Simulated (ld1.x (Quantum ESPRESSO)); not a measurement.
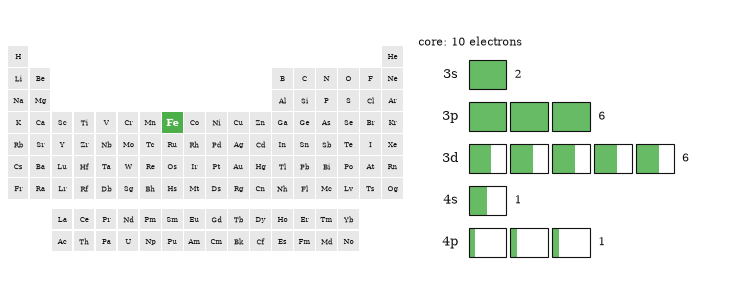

**Figure 1.** Left, the place of iron in the periodic table; right, the valence shells of the reference configuration: a box for each of the 2l + 1 orbitals, shaded by the share of the shell that is filled, with the electron count at the right.

# Run report: Fe, pseudopotential generation (part 1 of 2)

- system: iron (Fe, Z = 26), core [Ne], reference valence 3s2 3p6 3d6 4s1 4p1, valence charge 16.
- method: PAW potential, LDA (PZ), scalar-relativistic, made with ld1.x (Quantum ESPRESSO) 7.5

The input:
```
 &input
   title='Fe', zed=26., rel=1, dft='PZ', iswitch=3,
   config='[Ar] 3d6 4s1 4p1',
   nld=3, rlderiv=1.55, eminld=-9.0, emaxld=5.0, deld=0.04
 /
 &inputp
   pseudotype=3, lpaw=.true., tm=.true., lloc=-1, rcloc=0.85,
   nlcc=.true., new_core_ps=.true., rcore=0.65,
   which_augfun='PSQ', rmatch_augfun_nc=.true.,
   file_pseudopw='Fe.UPF', file_wfcaegen='ae.wfc', file_wfcncgen='nc.wfc', file_beta='beta', file_chi='chi', file_wfcusgen='us.wfc'
 /
6
3S  1  0   2.00   0.00  1.10  1.30  0.0
4S  2  0   1.00   0.00  1.10  1.30  0.0
3P  2  1   6.00   0.00  1.20  1.40  0.0
4P  3  1   1.00   0.00  1.20  1.40  0.0
3D  3  2   6.00   0.00  0.80  0.90  0.0
3D  3  2   0.00   0.50  0.80  0.90  0.0
 &test
   configts(1)='3s2 3p6 3d6 4s1 4p1'
 /
```

Input of the test run:
```
 &input
   title='Fe', zed=26., rel=1, dft='PZ', iswitch=2,
   config='[Ar] 3d6 4s1 4p1'
 /
 &test
   file_pseudo='Fe.UPF', nconf=10,
   configts(1)='3s2 3p6 3d6 4s1 4p1',
   configts(2)='3s2 3p6 3d6 4s2 4p0',
   configts(3)='3s2 3p6 3d6 4s1 4p0',
   configts(4)='3s2 3p6 3d6 4s0 4p0',
   configts(5)='3s2 3p6 3d6 4s0 4p1',
   configts(6)='3s2 3p6 3d6 4s1.5 4p0',
   configts(7)='3s2 3p6 3d7 4s1 4p0',
   configts(8)='3s2 3p6 3d6 4s0 4p2',
   configts(9)='3s2 3p6 3d6 4s1 4p1', lsdts(9)=1,
   configts(10)='3s2 3p6 3d6 4s2 4p0', lsdts(10)=1
 /
```

Command:
```bash
ld1.x < Fe.in > Fe.out
```

Output:
```
     Program LD1 v.7.5
     --------------------------- All-electron run ----------------------------

     Fe
     scalar relativistic calculation

     atomic number is 26.00
     dft =PZ   lsd =0 sic =0 latt =0  beta=0.20 tr2=1.0E-14
     Exchange-correlation= PZ
                           (   1   1   0   0   0   0   0)
     mesh =1191 r(mesh) = 101.18024 a.u. xmin = -7.00 dx = 0.01250
     1 Ry =  13.60569312 eV, c = 137.03599908

     n l     nl                  e(Ry)          e(Ha)          e(eV)
     1 0     1S 1( 2.00)      -513.3896      -256.6948     -6985.0217
     2 0     2S 1( 2.00)       -60.2356       -30.1178      -819.5469
     2 1     2P 1( 6.00)       -51.4235       -25.7117      -699.6517
     3 0     3S 1( 2.00)        -6.9998        -3.4999       -95.2373
     3 1     3P 1( 6.00)        -4.5315        -2.2658       -61.6549
     3 2     3D 1( 6.00)        -0.6923        -0.3462        -9.4194
     4 0     4S 1( 1.00)        -0.4825        -0.2413        -6.5651
     4 1     4P 1( 1.00)        -0.1657        -0.0828        -2.2542

     final scf error:  8.0E-15 reached in  27 iterations

     Etot =   -2540.063399 Ry,   -1270.031700 Ha,  -34559.323121 eV

     Ekin =    2569.257191 Ry,    1284.628595 Ha,   34956.524891 eV
     Encl =   -6075.682049 Ry,   -3037.841025 Ha,  -82663.865477 eV
     Eh   =    1072.719873 Ry,     536.359937 Ha,   14595.097400 eV
     Exc  =    -106.358413 Ry,     -53.179207 Ha,   -1447.079935 eV

     normalization and overlap integrals

     s(1S/1S) =  1.000000  <r> =   0.0586  <r2> =    0.0046  r(max) =   0.0385
     s(2S/2S) =  1.000000  <r> =   0.2676  <r2> =    0.0845  r(max) =   0.2241
     s(2P/2P) =  1.000000  <r> =   0.2358  <r2> =    0.0684  r(max) =   0.1790
     s(3S/3S) =  1.000000  <r> =   0.8124  <r2> =    0.7627  r(max) =   0.6990
     s(3P/3P) =  1.000000  <r> =   0.8588  <r2> =    0.8714  r(max) =   0.7167
     s(3D/3D) =  1.000000  <r> =   1.1264  <r2> =    1.7024  r(max) =   0.7078
     s(4S/4S) =  1.000000  <r> =   2.8827  <r2> =    9.6499  r(max) =   2.3500
     s(4P/4P) =  1.000000  <r> =   4.0875  <r2> =   19.8939  r(max) =   3.1327

     ------------------------ End of All-electron run ------------------------

     --------------------- Generating PAW atomic setup --------------------

      Generating local potential from pseudized AE potential:
      Matching radius rcloc =   0.8500

      Local pseudo, rcloc= 0.854 Estimated cut-off energy=    33.71 Ry

      Computing core charge for nlcc:

       r > 0.66 : true rho core
      Core charge pseudized with two Bessel functions
      Integrated core pseudo-charge :   1.56
      Wfc-us  3S rcutus= 1.306  Estimated cut-off energy=    31.49 Ry
      Wfc-us  4S rcutus= 1.306  Estimated cut-off energy=    63.91 Ry
      Wfc-us  3P rcutus= 1.408  Estimated cut-off energy=    42.46 Ry
      Wfc-us  4P rcutus= 1.408  Estimated cut-off energy=    79.35 Ry
      Wfc-us  3D rcutus= 0.898  Estimated cut-off energy=   139.63 Ry
      Wfc-us  3D rcutus= 0.898  Estimated cut-off energy=   143.40 Ry

     Required augmentation: PSQ   radius:    1.400000

     Q pseudized with Bessel functions
     Expected ecutrho=     634.2223 due to l1=  2   l2=  2

     Estimated PAW energy = -323.701197 Ryd

     The PAW screened D coefficients
    14.32511     6.60390     0.00000     0.00000     0.00000     0.00000
     6.60390     2.71050     0.00000     0.00000     0.00000     0.00000
     0.00000     0.00000    -0.31889     0.98419     0.00000     0.00000
     0.00000     0.00000     0.98419     0.33628     0.00000     0.00000
     0.00000     0.00000     0.00000     0.00000    -1.45969    -1.10771
     0.00000     0.00000     0.00000     0.00000    -1.10771    -0.83599

     The PAW descreened D coefficients (US)
     4.74645     3.84599     0.00000     0.00000     0.00000     0.00000
     3.84599    -0.48873     0.00000     0.00000     0.00000     0.00000
     0.00000     0.00000     5.64441     0.29751     0.00000     0.00000
     0.00000     0.00000     0.29751    -0.95955     0.00000     0.00000
     0.00000     0.00000     0.00000     0.00000     1.85722     1.55781
     0.00000     0.00000     0.00000     0.00000     1.55781     1.30630

     ------------------- End of pseudopotential generation -------------------

     --------------------------- All-electron run ----------------------------

     Fe
     scalar relativistic calculation

     atomic number is 26.00
     dft = SLA  PZ   NOGX NOGC   lsd =0 sic =0 latt =0  beta=0.20 tr2=1.0E-14
     Exchange-correlation=  SLA  PZ   NOGX NOGC
                           (   1   1   0   0   0   0   0)
     mesh =1191 r(mesh) = 101.18024 a.u. xmin = -7.00 dx = 0.01250
     1 Ry =  13.60569312 eV, c = 137.03599908

     n l     nl                  e(Ry)          e(Ha)          e(eV)
     1 0     1S 1( 2.00)      -513.3896      -256.6948     -6985.0217
     2 0     2S 1( 2.00)       -60.2356       -30.1178      -819.5469
     2 1     2P 1( 6.00)       -51.4235       -25.7117      -699.6517
     3 0     3S 1( 2.00)        -6.9998        -3.4999       -95.2373
     3 1     3P 1( 6.00)        -4.5315        -2.2658       -61.6549
     3 2     3D 1( 6.00)        -0.6923        -0.3462        -9.4194
     4 0     4S 1( 1.00)        -0.4825        -0.2413        -6.5651
     4 1     4P 1( 1.00)        -0.1657        -0.0828        -2.2542

     final scf error:  8.0E-15 reached in  27 iterations

     Etot =   -2540.063399 Ry,   -1270.031700 Ha,  -34559.323121 eV

     Ekin =    2569.257191 Ry,    1284.628595 Ha,   34956.524891 eV
     Encl =   -6075.682049 Ry,   -3037.841025 Ha,  -82663.865477 eV
     Eh   =    1072.719873 Ry,     536.359937 Ha,   14595.097400 eV
     Exc  =    -106.358413 Ry,     -53.179207 Ha,   -1447.079935 eV

     normalization and overlap integrals

     s(1S/1S) =  1.000000  <r> =   0.0586  <r2> =    0.0046  r(max) =   0.0385
     s(2S/2S) =  1.000000  <r> =   0.2676  <r2> =    0.0845  r(max) =   0.2241
     s(2P/2P) =  1.000000  <r> =   0.2358  <r2> =    0.0684  r(max) =   0.1790
     s(3S/3S) =  1.000000  <r> =   0.8124  <r2> =    0.7627  r(max) =   0.6990
     s(3P/3P) =  1.000000  <r> =   0.8588  <r2> =    0.8714  r(max) =   0.7167
     s(3D/3D) =  1.000000  <r> =   1.1264  <r2> =    1.7024  r(max) =   0.7078
     s(4S/4S) =  1.000000  <r> =   2.8827  <r2> =    9.6499  r(max) =   2.3500
     s(4P/4P) =  1.000000  <r> =   4.0875  <r2> =   19.8939  r(max) =   3.1327

     ------------------------ End of All-electron run ------------------------

     Computing logarithmic derivative in   1.54600
     Computing logarithmic derivative in   1.54600
     Computing the partial wave expansion
     R is outside the sphere for l=    0 j= 0.00
     R is outside the sphere for l=    0 j= 0.00
     R is outside the sphere for l=    1 j= 0.00
     R is outside the sphere for l=    1 j= 0.00
     R is outside the sphere for l=    2 j= 0.00
     R is outside the sphere for l=    2 j= 0.00

     ---------------------- Testing the pseudopotential ----------------------

     Fe
     scalar relativistic calculation

     atomic number is 26.00   valence charge is 16.00
     dft = SLA  PZ   NOGX NOGC   lsd =0 sic =0 latt =0  beta=0.20 tr2=1.0E-14
     mesh =1191 r(mesh) = 101.18024 xmin = -7.00 dx = 0.01250

     n l     nl             e AE (Ry)        e PS (Ry)    De AE-PS (Ry)
     1 0     3S   1( 2.00)       -6.99981       -6.99979       -0.00003
     2 1     3P   1( 6.00)       -4.53155       -4.53153       -0.00002
     3 2     3D   1( 6.00)       -0.69231       -0.69229       -0.00002
     2 0     4S   1( 1.00)       -0.48253       -0.48252       -0.00001
     3 1     4P   1( 1.00)       -0.16568       -0.16568       -0.00000

     eps = 6.9E-16  iter =  6

     Etot =   -2540.063399 Ry,   -1270.031700 Ha,  -34559.323121 eV
     Etotps =  -323.701115 Ry,    -161.850557 Ha,   -4404.178034 eV

     Ekin =     280.931563 Ry,     140.465782 Ha,    3822.268640 eV
     Encl =    -707.197916 Ry,    -353.598958 Ha,   -9621.917823 eV
     Ehrt =     208.923722 Ry,     104.461861 Ha,    2842.552054 eV
     Ecxc =    -106.358485 Ry,     -53.179242 Ha,   -1447.080904 eV
     (Ecc =      -3.425706 Ry,      -1.712853 Ha,     -46.609102 eV)

     ---------------------- End of pseudopotential test ----------------------
```

Output of the test run (extracts):
```
     ---------------------- Testing the pseudopotential ----------------------

     Fe
     scalar relativistic calculation

     atomic number is 26.00   valence charge is 16.00
     dft =SLA  PZ   NOGX NOGC   lsd =0 sic =0 latt =0  beta=0.20 tr2=1.0E-14
     mesh =1191 r(mesh) = 101.18024 xmin = -7.00 dx = 0.01250

     n l     nl             e AE (Ry)        e PS (Ry)    De AE-PS (Ry)
     1 0     3S   1( 2.00)       -6.99981       -6.99979       -0.00003
     2 1     3P   1( 6.00)       -4.53155       -4.53153       -0.00002
     3 2     3D   1( 6.00)       -0.69231       -0.69229       -0.00002
     2 0     4S   1( 1.00)       -0.48253       -0.48252       -0.00001
     3 1     4P   1( 1.00)       -0.16568       -0.16568       -0.00000

     eps = 7.0E-16  iter =  6

     Etot =   -2540.063399 Ry,   -1270.031700 Ha,  -34559.323121 eV
     Etotps =  -323.701115 Ry,    -161.850557 Ha,   -4404.178034 eV

     Ekin =     280.931563 Ry,     140.465782 Ha,    3822.268640 eV
     Encl =    -707.197916 Ry,    -353.598958 Ha,   -9621.917823 eV
     Ehrt =     208.923722 Ry,     104.461861 Ha,    2842.552054 eV
     Ecxc =    -106.358485 Ry,     -53.179242 Ha,   -1447.080904 eV
     (Ecc =      -3.425706 Ry,      -1.712853 Ha,     -46.609102 eV)

     ---------------------- End of pseudopotential test ----------------------

     ---------------------- Testing the pseudopotential ----------------------

     Fe
     scalar relativistic calculation

     atomic number is 26.00   valence charge is 16.00
     dft =SLA  PZ   NOGX NOGC   lsd =0 sic =0 latt =0  beta=0.20 tr2=1.0E-14
     mesh =1191 r(mesh) = 101.18024 xmin = -7.00 dx = 0.01250

     n l     nl             e AE (Ry)        e PS (Ry)    De AE-PS (Ry)
     1 0     3S   1( 2.00)       -6.87296       -6.87264       -0.00032
     2 1     3P   1( 6.00)       -4.40452       -4.40420       -0.00033
     3 2     3D   1( 6.00)       -0.56965       -0.56946       -0.00018
     2 0     4S   1( 2.00)       -0.40342       -0.40344        0.00002
     3 1     4P   1( 0.00)       -0.10550       -0.10550       -0.00000

     eps = 9.8E-15  iter = 11

     Etot =   -2540.370445 Ry,   -1270.185223 Ha,  -34563.500698 eV
     Etotps =  -324.008195 Ry,    -162.004097 Ha,   -4408.356070 eV
     dEtot_ae =      -0.307046 Ry
     dEtot_ps =      -0.307080 Ry,   Delta E=       0.000034 Ry

     Ekin =     281.365642 Ry,     140.682821 Ha,    3828.174585 eV
     Encl =    -709.760612 Ry,    -354.880306 Ha,   -9656.785074 eV
     Ehrt =     210.860190 Ry,     105.430095 Ha,    2868.899043 eV
     Ecxc =    -106.473416 Ry,     -53.236708 Ha,   -1448.644624 eV
     (Ecc =      -3.425706 Ry,      -1.712853 Ha,     -46.609102 eV)

     ---------------------- End of pseudopotential test ----------------------

     ---------------------- Testing the pseudopotential ----------------------

     Fe
     scalar relativistic calculation

     atomic number is 26.00   valence charge is 16.00
     dft =SLA  PZ   NOGX NOGC   lsd =0 sic =0 latt =0  beta=0.20 tr2=1.0E-14
     mesh =1191 r(mesh) = 101.18024 xmin = -7.00 dx = 0.01250

     n l     nl             e AE (Ry)        e PS (Ry)    De AE-PS (Ry)
     1 0     3S   1( 2.00)       -7.50543       -7.50547        0.00004
     2 1     3P   1( 6.00)       -5.03768       -5.03773        0.00005
     3 2     3D   1( 6.00)       -1.19594       -1.19594        0.00000
     2 0     4S   1( 1.00)       -0.92859       -0.92857       -0.00001
     3 1     4P   1( 0.00)       -0.55469       -0.55468       -0.00001

     eps = 6.6E-16  iter =  9

     Etot =   -2539.710356 Ry,   -1269.855178 Ha,  -34554.519721 eV
     Etotps =  -323.348041 Ry,    -161.674021 Ha,   -4399.374223 eV
     dEtot_ae =       0.353043 Ry
     dEtot_ps =       0.353074 Ry,   Delta E=      -0.000030 Ry

     Ekin =     280.537652 Ry,     140.268826 Ha,    3816.909197 eV
     Encl =    -698.948483 Ry,    -349.474241 Ha,   -9509.678562 eV
     Ehrt =     201.135474 Ry,     100.567737 Ha,    2736.587538 eV
     Ecxc =    -106.072685 Ry,     -53.036342 Ha,   -1443.192396 eV
     (Ecc =      -3.425706 Ry,      -1.712853 Ha,     -46.609102 eV)

     ---------------------- End of pseudopotential test ----------------------

     ---------------------- Testing the pseudopotential ----------------------

     Fe
     scalar relativistic calculation

     atomic number is 26.00   valence charge is 16.00
     dft =SLA  PZ   NOGX NOGC   lsd =0 sic =0 latt =0  beta=0.20 tr2=1.0E-14
     mesh =1191 r(mesh) = 101.18024 xmin = -7.00 dx = 0.01250

     n l     nl             e AE (Ry)        e PS (Ry)    De AE-PS (Ry)
     1 0     3S   1( 2.00)       -8.23548       -8.23602        0.00054
     2 1     3P   1( 6.00)       -5.76799       -5.76857        0.00058
     3 2     3D   1( 6.00)       -1.91334       -1.91364        0.00030
     2 0     4S   1( 0.00)       -1.49677       -1.49672       -0.00005
     3 1     4P   1( 0.00)       -1.05270       -1.05277        0.00007

     eps = 2.6E-16  iter = 13

     Etot =   -2538.498203 Ry,   -1269.249101 Ha,  -34538.027538 eV
     Etotps =  -322.135809 Ry,    -161.067905 Ha,   -4382.880967 eV
     dEtot_ae =       1.565196 Ry
     dEtot_ps =       1.565306 Ry,   Delta E=      -0.000109 Ry

     Ekin =     279.096685 Ry,     139.548342 Ha,    3797.303845 eV
     Encl =    -686.158450 Ry,    -343.079225 Ha,   -9335.661301 eV
     Ehrt =     190.578024 Ry,      95.289012 Ha,    2592.946107 eV
     Ecxc =    -105.652068 Ry,     -52.826034 Ha,   -1437.469619 eV
     (Ecc =      -3.425706 Ry,      -1.712853 Ha,     -46.609102 eV)

     ---------------------- End of pseudopotential test ----------------------

     ---------------------- Testing the pseudopotential ----------------------

     Fe
     scalar relativistic calculation

     atomic number is 26.00   valence charge is 16.00
     dft =SLA  PZ   NOGX NOGC   lsd =0 sic =0 latt =0  beta=0.20 tr2=1.0E-14
     mesh =1191 r(mesh) = 101.18024 xmin = -7.00 dx = 0.01250

     n l     nl             e AE (Ry)        e PS (Ry)    De AE-PS (Ry)
     1 0     3S   1( 2.00)       -7.61343       -7.61367        0.00024
     2 1     3P   1( 6.00)       -5.14553       -5.14581        0.00028
     3 2     3D   1( 6.00)       -1.29869       -1.29878        0.00009
     2 0     4S   1( 0.00)       -0.99313       -0.99305       -0.00008
     3 1     4P   1( 1.00)       -0.61148       -0.61146       -0.00002

     eps = 3.0E-15  iter =  9

     Etot =   -2539.333036 Ry,   -1269.666518 Ha,  -34549.386018 eV
     Etotps =  -322.970732 Ry,    -161.485366 Ha,   -4394.240664 eV
     dEtot_ae =       0.730364 Ry
     dEtot_ps =       0.730383 Ry,   Delta E=      -0.000020 Ry

     Ekin =     280.021489 Ry,     140.010745 Ha,    3809.886453 eV
     Encl =    -696.585907 Ry,    -348.292953 Ha,   -9477.534079 eV
     Ehrt =     199.564607 Ry,      99.782303 Ha,    2715.214795 eV
     Ecxc =    -105.970921 Ry,     -52.985461 Ha,   -1441.807833 eV
     (Ecc =      -3.425706 Ry,      -1.712853 Ha,     -46.609102 eV)

     ---------------------- End of pseudopotential test ----------------------

     ---------------------- Testing the pseudopotential ----------------------

     Fe
     scalar relativistic calculation

     atomic number is 26.00   valence charge is 16.00
     dft =SLA  PZ   NOGX NOGC   lsd =0 sic =0 latt =0  beta=0.20 tr2=1.0E-14
     mesh =1191 r(mesh) = 101.18024 xmin = -7.00 dx = 0.01250

     n l     nl             e AE (Ry)        e PS (Ry)    De AE-PS (Ry)
     1 0     3S   1( 2.00)       -7.17502       -7.17486       -0.00016
     2 1     3P   1( 6.00)       -4.70696       -4.70680       -0.00016
     3 2     3D   1( 6.00)       -0.86933       -0.86923       -0.00010
     2 0     4S   1( 1.50)       -0.65723       -0.65723        0.00000
     3 1     4P   1( 0.00)       -0.31903       -0.31902       -0.00001

     eps = 5.2E-15  iter = 11

     Etot =   -2540.106154 Ry,   -1270.053077 Ha,  -34559.904831 eV
     Etotps =  -323.743870 Ry,    -161.871935 Ha,   -4404.759741 eV
     dEtot_ae =      -0.042755 Ry
     dEtot_ps =      -0.042755 Ry,   Delta E=      -0.000000 Ry

     Ekin =     281.024992 Ry,     140.512496 Ha,    3823.539795 eV
     Encl =    -704.630750 Ry,    -352.315375 Ha,   -9586.989745 eV
     Ehrt =     206.141413 Ry,     103.070707 Ha,    2804.696808 eV
     Ecxc =    -106.279525 Ry,     -53.139762 Ha,   -1446.006600 eV
     (Ecc =      -3.425706 Ry,      -1.712853 Ha,     -46.609102 eV)

     ---------------------- End of pseudopotential test ----------------------

     ---------------------- Testing the pseudopotential ----------------------

     Fe
     scalar relativistic calculation

     atomic number is 26.00   valence charge is 16.00
     dft =SLA  PZ   NOGX NOGC   lsd =0 sic =0 latt =0  beta=0.20 tr2=1.0E-14
     mesh =1191 r(mesh) = 101.18024 xmin = -7.00 dx = 0.01250

     n l     nl             e AE (Ry)        e PS (Ry)    De AE-PS (Ry)
     1 0     3S   1( 2.00)       -6.54119       -6.54210        0.00092
     2 1     3P   1( 6.00)       -4.08239       -4.08342        0.00103
     3 2     3D   1( 7.00)       -0.29864       -0.29889        0.00025
     2 0     4S   1( 1.00)       -0.32898       -0.32877       -0.00021
     3 1     4P   1( 0.00)       -0.07088       -0.07086       -0.00002

     eps = 8.6E-15  iter = 13

     Etot =   -2540.431354 Ry,   -1270.215677 Ha,  -34564.329409 eV
     Etotps =  -324.069288 Ry,    -162.034644 Ha,   -4409.187285 eV
     dEtot_ae =      -0.367955 Ry
     dEtot_ps =      -0.368173 Ry,   Delta E=       0.000218 Ry

     Ekin =     280.522246 Ry,     140.261123 Ha,    3816.699594 eV
     Encl =    -713.188740 Ry,    -356.594370 Ha,   -9703.427130 eV
     Ehrt =     215.444164 Ry,     107.722082 Ha,    2931.267178 eV
     Ecxc =    -106.846958 Ry,     -53.423479 Ha,   -1453.726927 eV
     (Ecc =      -3.425706 Ry,      -1.712853 Ha,     -46.609102 eV)

     ---------------------- End of pseudopotential test ----------------------
```

(Continued in part 2.) Outcome of the run: generated, but the overlap operator is not positive, so unusable.

Run time: the calculation behind this took 13 s of wall time on one thread (processor not recorded).
